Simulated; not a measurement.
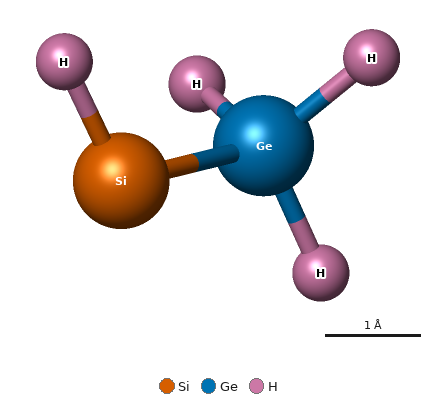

*The input geometry (ball-and-stick view, seen at a tilt). Sticks mark near contacts.*

Bond lengths as drawn: Ge–H 1.54 Å, Ge–Si 2.37 Å and H–Si 1.49 Å.

Geometry relaxation of GeSiH4

System: GeSiH4.
Method: wB97X-V/def2-SVP, RKS.

### Input
```yaml
crystal:
  periodic: [false, false, false]
  atoms:
    - {symbol: Si, position_ang: [-0.094700, -1.423600, -0.163400]}
    - {symbol: Ge, position_ang: [0.288700, 0.914700, -0.097700]}
    - {symbol: H, position_ang: [0.173200, -2.103400, 1.133900]}
    - {symbol: H, position_ang: [0.037100, 1.517100, -1.489000]}
    - {symbol: H, position_ang: [-0.633800, 1.622900, 0.913200]}
    - {symbol: H, position_ang: [1.746900, 1.189100, 0.302700]}
basis:
  gaussian:
    orbitals: def2-SVP
hamiltonian:
  xc: {name: wB97X-V}
relax: {}
```

Machine: 1 thread of Arm Neoverse V2, 24 GiB of memory available, shared host.

Command:
```bash
dft run job.yaml --threads 1 --pin off --max-ram 3480MiB --events-out events.jsonl --progress --plain --runs-dir runs
```

### Log
```
The last accepted step is kept in runs//last_step.txt (removed where the run ends without a failure and the disk answers)
Functional definition: wB97X-V
  name "wB97X-V"
  parameter omega = 0.3/bohr
  parameter cx = 0.167
  parameter cx1 = 0.603
  parameter cx2 = 1.194
  parameter css0 = 0.556
  parameter css1 = -0.257
  parameter cos0 = 1.219
  parameter cos1 = -1.850
  parameter b = 6.0
  parameter c = 0.01
  exchange = spin_sum(e_x_unif_sr(omega)*poly(b97_u_x, 1 - cx, cx1, cx2)) + cx*exact_x_sr(omega) + exact_x_lr(omega)
  correlation = spin_sum(e_c_pw_same_spin*poly(b97_u_same, css0, css1))
      + integral(e_c_pw_opposite_spin*poly(b97_u_opposite, cos0, cos1)) + vv10(b, c)
734 factors; integrals over basis functions are off by at most 3.0e-4 eV
253 factors; integrals over basis functions are off by at most 6.0e-7 eV
mean field evaluation 1: about -64442.0187 eV, gradient 1.3e1 eV
mean field evaluation 2: about -64442.3037 eV, gradient 9.8e0 eV
mean field evaluation 4: about -64442.4051 eV, gradient 3.3e-1 eV
mean field evaluation 8: about -64442.4098 eV, gradient 2.0e-2 eV
mean field evaluation 16: about -64442.4098 eV, gradient 2.7e-5 eV
mean field -64442.40976624 eV, -2368.2148782752 hartree, gradient 2.7e-5 eV, S^2 0.000000; 0 other end points of the search recorded, 0 dependent functions left out
the calculation of the forces begins
reference -64442.40976465 eV, -2368.2148782167 hartree; 25, 25 occupied and 45, 45 virtual orbitals, 734 factors
relax step   1: F+E_penalty+E_count = -64442.40976624 eV  Δ(F+E_penalty+E_count) = +0.000e0 eV  max|allowed force component| = 1.496e0 eV/Å  Δτ_max = 0.0000 Å  (28 SCF iters, accepted)
these checks for a lower state are left out or cut short: starts, cluster_reference, orbital_swaps, neighbouring_geometries, increment
734 factors; integrals over basis functions are off by at most 3.0e-4 eV
253 factors; integrals over basis functions are off by at most 6.6e-7 eV
mean field -64442.63904773 eV, -2368.2233042144 hartree, gradient 1.9e-5 eV, S^2 0.000000; 0 other end points of the search recorded, 0 dependent functions left out
the calculation of the forces begins
reference -64442.63904612 eV, -2368.2233041555 hartree; 25, 25 occupied and 45, 45 virtual orbitals, 734 factors
relax step   2: F+E_penalty+E_count = -64442.63904773 eV  Δ(F+E_penalty+E_count) = -2.293e-1 eV  max|allowed force component| = 6.146e-1 eV/Å  Δτ_max = 0.1978 Å  (31 SCF iters, accepted)
these checks for a lower state are left out or cut short: starts, cluster_reference, orbital_swaps, neighbouring_geometries, increment
734 factors; integrals over basis functions are off by at most 3.1e-4 eV
253 factors; integrals over basis functions are off by at most 6.3e-7 eV
mean field -64442.67077966 eV, -2368.2244703412 hartree, gradient 1.3e-5 eV, S^2 0.000000; 0 other end points of the search recorded, 0 dependent functions left out
the calculation of the forces begins
reference -64442.67077806 eV, -2368.2244702825 hartree; 25, 25 occupied and 45, 45 virtual orbitals, 734 factors
relax step   3: F+E_penalty+E_count = -64442.67077966 eV  Δ(F+E_penalty+E_count) = -3.173e-2 eV  max|allowed force component| = 2.023e-1 eV/Å  Δτ_max = 0.0430 Å  (28 SCF iters, accepted)
these checks for a lower state are left out or cut short: starts, cluster_reference, orbital_swaps, neighbouring_geometries, increment
734 factors; integrals over basis functions are off by at most 3.1e-4 eV
253 factors; integrals over basis functions are off by at most 5.9e-7 eV
mean field evaluation 32: about -64442.6971 eV, gradient 4.7e-2 eV
mean field -64442.69707914 eV, -2368.2254368293 hartree, gradient 3.3e-5 eV, S^2 0.000000; 0 other end points of the search recorded, 0 dependent functions left out
the calculation of the forces begins
reference -64442.69707755 eV, -2368.2254367709 hartree; 25, 25 occupied and 45, 45 virtual orbitals, 734 factors
relax step   4: F+E_penalty+E_count = -64442.69707914 eV  Δ(F+E_penalty+E_count) = -2.630e-2 eV  max|allowed force component| = 1.106e-1 eV/Å  Δτ_max = 0.1082 Å  (27 SCF iters, accepted)
these checks for a lower state are left out or cut short: starts, cluster_reference, orbital_swaps, neighbouring_geometries, increment
734 factors; integrals over basis functions are off by at most 3.1e-4 eV
253 factors; integrals over basis functions are off by at most 5.6e-7 eV
mean field -64442.69966415 eV, -2368.2255318269 hartree, gradient 2.2e-5 eV, S^2 0.000000; 0 other end points of the search recorded, 0 dependent functions left out
the calculation of the forces begins
reference -64442.69966257 eV, -2368.2255317687 hartree; 25, 25 occupied and 45, 45 virtual orbitals, 734 factors
relax step   5: F+E_penalty+E_count = -64442.69966415 eV  Δ(F+E_penalty+E_count) = -2.585e-3 eV  max|allowed force component| = 5.849e-2 eV/Å  Δτ_max = 0.0650 Å  (28 SCF iters, accepted)
these checks for a lower state are left out or cut short: starts, cluster_reference, orbital_swaps, neighbouring_geometries, increment
734 factors; integrals over basis functions are off by at most 3.2e-4 eV
253 factors; integrals over basis functions are off by at most 5.7e-7 eV
mean field -64442.70104780 eV, -2368.2255826750 hartree, gradient 1.8e-5 eV, S^2 0.000000; 0 other end points of the search recorded, 0 dependent functions left out
the calculation of the forces begins
reference -64442.70104622 eV, -2368.2255826168 hartree; 25, 25 occupied and 45, 45 virtual orbitals, 734 factors
relax step   6: F+E_penalty+E_count = -64442.70104780 eV  Δ(F+E_penalty+E_count) = -1.384e-3 eV  max|allowed force component| = 1.079e-2 eV/Å  Δτ_max = 0.0211 Å  (28 SCF iters, accepted)
these checks for a lower state are left out or cut short: starts, cluster_reference, orbital_swaps, neighbouring_geometries, increment
734 factors; integrals over basis functions are off by at most 3.1e-4 eV
253 factors; integrals over basis functions are off by at most 5.7e-7 eV
mean field -64442.70105578 eV, -2368.2255829683 hartree, gradient 1.8e-5 eV, S^2 0.000000; 0 other end points of the search recorded, 0 dependent functions left out
the calculation of the forces begins
reference -64442.70105420 eV, -2368.2255829101 hartree; 25, 25 occupied and 45, 45 virtual orbitals, 734 factors
relax step   7: F+E_penalty+E_count = -64442.70105578 eV  Δ(F+E_penalty+E_count) = -7.981e-6 eV  max|allowed force component| = 3.421e-3 eV/Å  Δτ_max = 0.0037 Å  (26 SCF iters, accepted)
734 factors; integrals over basis functions are off by at most 3.1e-4 eV
253 factors; integrals over basis functions are off by at most 5.7e-7 eV
mean field evaluation 64: about -64442.7011 eV, gradient 6.8e-5 eV
```

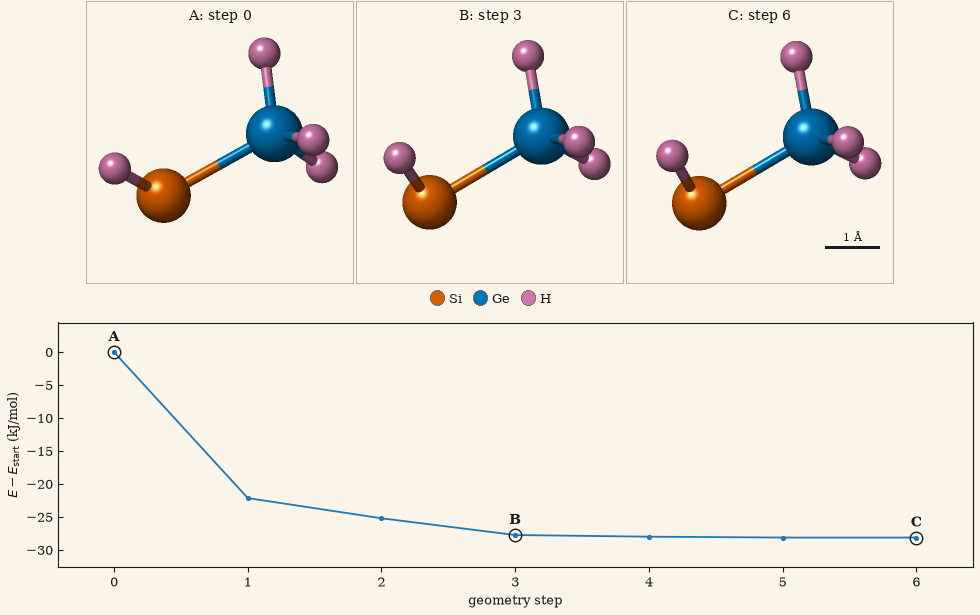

*Frames of the relaxation (ball-and-stick view, seen at a tilt) above the curves, on which the letters mark them (the first geometry is step 0 here and step 1 in the log).*

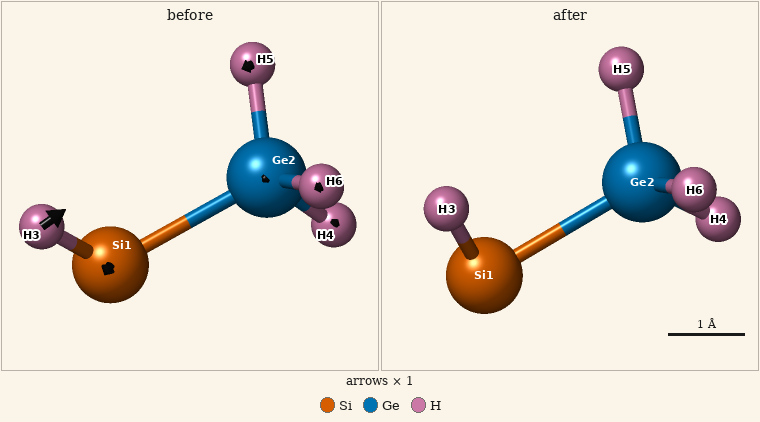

*Before (left) and after (right) the relaxation, at one scale (ball-and-stick view, seen at a tilt). The black arrows give the displacements, at true length.*

Over 6 geometry steps the energy falls by 28.1 kJ/mol. The largest force component goes from 1.5 to 0.0034 eV/Å. The atom that moves furthest after the best rigid fit is H3 (0.40 Å). Largest moves by element: H 0.40 Å, Si 0.18 Å, Ge 0.09 Å. Among the contacts that change: Si1–Ge2 2.370 → 2.427 Å, Si1–H3 1.489 → 1.528 Å. Among the angles that change: Ge2–Si1–H3 113.4° → 89.7°, Si1–Ge2–H4 109.6° → 113.9°, Si1–Ge2–H5 112.0° → 109.8°. (Atoms are counted from 1 in the order of the input.)

```
mean field -64442.70105578 eV, -2368.2255829683 hartree, gradient 1.8e-5 eV, S^2 0.000000; 1 other end points of the search recorded, 0 dependent functions left out
the calculation of the forces begins
reference -64442.70105420 eV, -2368.2255829101 hartree; 25, 25 occupied and 45, 45 virtual orbitals, 734 factors
Total energy: -64442.70105420 eV, -2368.2255829101 hartree
Atom 0 at    -0.143801    -1.549176    -0.286644 Å, force    -0.000019    -0.003421    -0.000504 eV/Å
Atom 1 at     0.282512     0.834469    -0.124659 Å, force    -0.000117     0.003382    -0.000607 eV/Å
Atom 2 at     0.218917    -1.707281     1.189011 Å, force     0.000667     0.000265     0.000299 eV/Å
Atom 3 at     0.058266     1.599794    -1.441448 Å, force    -0.000528     0.000470    -0.000047 eV/Å
Atom 4 at    -0.638223     1.458749     0.944589 Å, force     0.000689     0.000890    -0.000229 eV/Å
Atom 5 at     1.739729     1.080245     0.318851 Å, force    -0.000692    -0.001586     0.001088 eV/Å
Dipole moment:     0.008400    -0.039982     0.054375 e Å
```

### Trajectory as extended XYZ (Å, eV, eV/Å), 7 frames, from step=1 to step=7
```
6
Properties=species:S:1:pos:R:3:forces:R:3 step=1 energy=-64442.40977
Si   -0.0947   -1.4236   -0.1634   -0.5777  -0.9482  -1.4961
Ge    0.2887    0.9147   -0.0977    0.1777   0.3083   0.6677
H     0.1732   -2.1034    1.1339    0.3017   0.5030   0.8402
H     0.0371    1.5171   -1.4890   -0.0101  -0.0946   0.0089
H    -0.6338    1.6229    0.9132    0.0113   0.0831  -0.0124
H     1.7469    1.1891    0.3027    0.0971   0.1483  -0.0082
6
Properties=species:S:1:pos:R:3:forces:R:3 step=2 energy=-64442.63905
Si   -0.1557   -1.5262   -0.3186    0.1505  -0.0576   0.6146
Ge    0.2987    0.8629   -0.0374   -0.0726  -0.0177  -0.3301
H     0.2038   -1.9088    1.1514   -0.1028   0.1773  -0.4445
H     0.0393    1.4517   -1.4408    0.0330   0.1436   0.0320
H    -0.6283    1.6280    0.9292    0.0156  -0.1405   0.0611
H     1.7597    1.2092    0.3159   -0.0236  -0.1051   0.0669
6
Properties=species:S:1:pos:R:3:forces:R:3 step=3 energy=-64442.67078
Si   -0.1505   -1.5203   -0.2949    0.0145  -0.1109   0.1478
Ge    0.2940    0.8604   -0.0621   -0.0285   0.0231  -0.2023
H     0.2075   -1.8745    1.1550   -0.0088   0.1372  -0.0920
H     0.0445    1.4899   -1.4498    0.0249   0.0820   0.0599
H    -0.6328    1.5855    0.9338    0.0100  -0.0769   0.0407
H     1.7548    1.1760    0.3177   -0.0121  -0.0545   0.0460
6
Properties=species:S:1:pos:R:3:forces:R:3 step=4 energy=-64442.69708
Si   -0.1475   -1.5346   -0.2778   -0.0420  -0.1106  -0.0792
Ge    0.2832    0.8448   -0.1128    0.0242   0.0398   0.0165
H     0.2224   -1.7713    1.1838    0.0186   0.0909   0.0249
H     0.0585    1.5820   -1.4466   -0.0022  -0.0120   0.0111
H    -0.6424    1.4948    0.9367    0.0165  -0.0100   0.0102
H     1.7432    1.1013    0.3165   -0.0151   0.0018   0.0165
6
Properties=species:S:1:pos:R:3:forces:R:3 step=5 energy=-64442.69966
Si   -0.1456   -1.5462   -0.2924   -0.0005   0.0027  -0.0062
Ge    0.2853    0.8332   -0.1132   -0.0081   0.0144  -0.0432
H     0.2174   -1.7067    1.1791    0.0090  -0.0422   0.0585
H     0.0559    1.5783   -1.4380   -0.0001   0.0542  -0.0331
H    -0.6400    1.4690    0.9453    0.0128  -0.0151   0.0091
H     1.7444    1.0892    0.3188   -0.0131  -0.0139   0.0150
6
Properties=species:S:1:pos:R:3:forces:R:3 step=6 energy=-64442.70105
Si   -0.1458   -1.5484   -0.2862   -0.0016  -0.0085  -0.0012
Ge    0.2819    0.8344   -0.1239    0.0021   0.0108  -0.0018
H     0.2222   -1.7085    1.1879    0.0002   0.0005   0.0018
H     0.0590    1.5990   -1.4414    0.0000   0.0006  -0.0008
H    -0.6395    1.4613    0.9435    0.0036  -0.0025   0.0004
H     1.7395    1.0791    0.3198   -0.0042  -0.0008   0.0016
6
Properties=species:S:1:pos:R:3:forces:R:3 step=7 energy=-64442.70106
Si   -0.1438   -1.5492   -0.2866    0.0000  -0.0034  -0.0005
Ge    0.2825    0.8345   -0.1247   -0.0001   0.0034  -0.0006
H     0.2189   -1.7073    1.1890    0.0007   0.0003   0.0003
H     0.0583    1.5998   -1.4414   -0.0005   0.0005   0.0000
H    -0.6382    1.4587    0.9446    0.0007   0.0009  -0.0002
H     1.7397    1.0802    0.3189   -0.0007  -0.0016   0.0011
```

### Results in brief

```tsv
quantity	value
outcome	converged
total energy	−2368.225583 hartree
basis functions	70
largest force	0.003 eV/Å
SCF solution under orbital rotations	stable
dipole moment	0.33 D
wall time	44 s
peak memory	0.19 GiB
```
